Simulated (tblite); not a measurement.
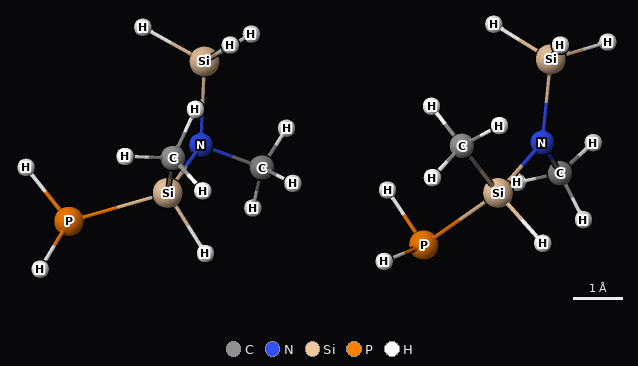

Two geometries of C2H12NPSi2, drawn at one scale. One is the start of a relaxation, the other its converged end. A ball-and-stick model, seen from a free direction.

Level of theory: GFN2-xTB geometry optimisation, gas phase (tblite). 

Q: Which of the two is the end point?

A: The right one is the relaxed one. After 241 geometry steps the energy has fallen by 1.403 eV. The atom that moves furthest after the best rigid fit is an H atom (2.88 Å). Largest moves by element: H 2.88 Å, P 0.98 Å, N 0.68 Å, C 0.67 Å, Si 0.65 Å. Near-neighbour distances that change, for instance: H–P 1.449 → 1.381 Å, C–Si 1.833 → 1.897 Å, P–Si 2.199 → 2.258 Å, C–H 1.115 → 1.083 Å. Among the angles between lasting bonds that change: H–P–H 112.1° → 92.0°, Si–P–H 113.6° → 95.1°, Si–N–Si 115.4° → 126.6°. Groups turn about C–Si by about 55°.

The GFN2-xTB geometry optimisation behind this (18 atoms in its input) needed 1.6 s of wall time on one thread of Arm Neoverse V2, with a peak memory of 0.18 GiB. The host was shared with other jobs, which can slow a run.
